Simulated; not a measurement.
# Layer-resolved density of states of Si/Al(110)

The density of states of Si/Al(110), projected onto the atoms of each layer (PBE-D3(BJ), 4 × 5 k-points in the plane). Symbols along the top name the layers, the dashed line is the Fermi level. The brightest or darkest 1 % of values share one colour.

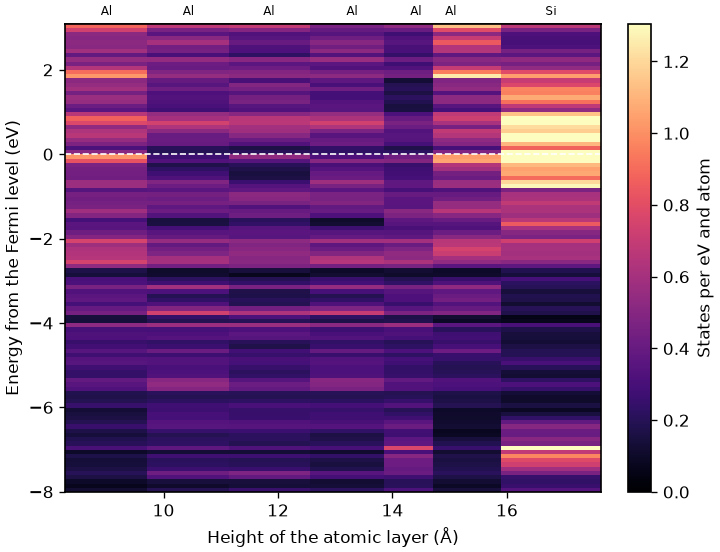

Within 1 eV of the Fermi level the Si layer at 16.8 Å has the most states, 1.31 per eV and atom, and the Al layer at 14.4 Å the fewest, 0.34. There is one Si atom to 23.2 Å² of surface. Si sits on the upper face alone, on top of metal atoms; whether it would rather sit elsewhere isn't told here. The lower face is bare. Only some of the empty bands were computed, so the map stops below the last of them and may lack states near its top.

Cost of the run (relaxation of atoms and DOS, PBE-D3(BJ), Al10Si, 22 atoms, k-mesh 4×5×1, cutoff 420 eV): 99 s of wall time on 4 threads of Arm Neoverse V2, shared host.
